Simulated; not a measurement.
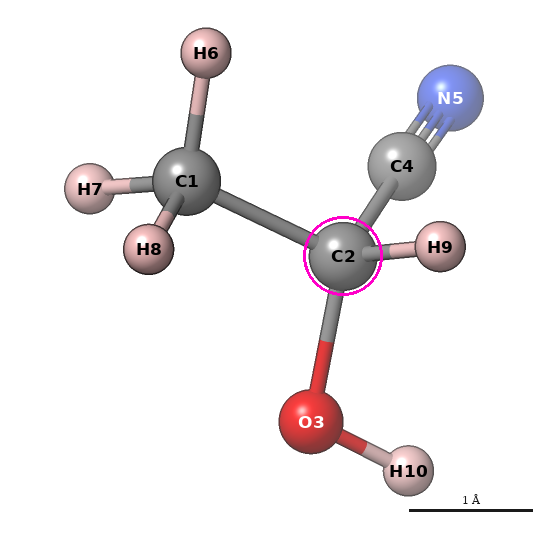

Orthographic view. Depth is shown by fading: the farther an atom, the more it takes the colour of the background. Computed geometry: PBE0-D4/def2-TZVP optimisation.

Question: Name the neighbours of the circled atom.

Answer: The circled atom is C2; it is bonded to C1, O3, C4, H9.

Question: Which atom is nearest the viewer?

Answer: H8, 1.5 Å in front of the mean position.

Question: Which two atoms are farthest apart in space?

Answer: N5 and H8, 4.48 Å.

Question: Of C2 and C4, which is nearer the viewer?

Answer: C2; the bond to C4 points away from the viewer, so it looks shorter than its 1.47 Å.

The PBE0-D4/def2-TZVP relaxation behind this (10 atoms in its input) took 33 s of wall time on 2 threads of Arm Neoverse V1. The host was shared, so the time is rough. The program was a development build.
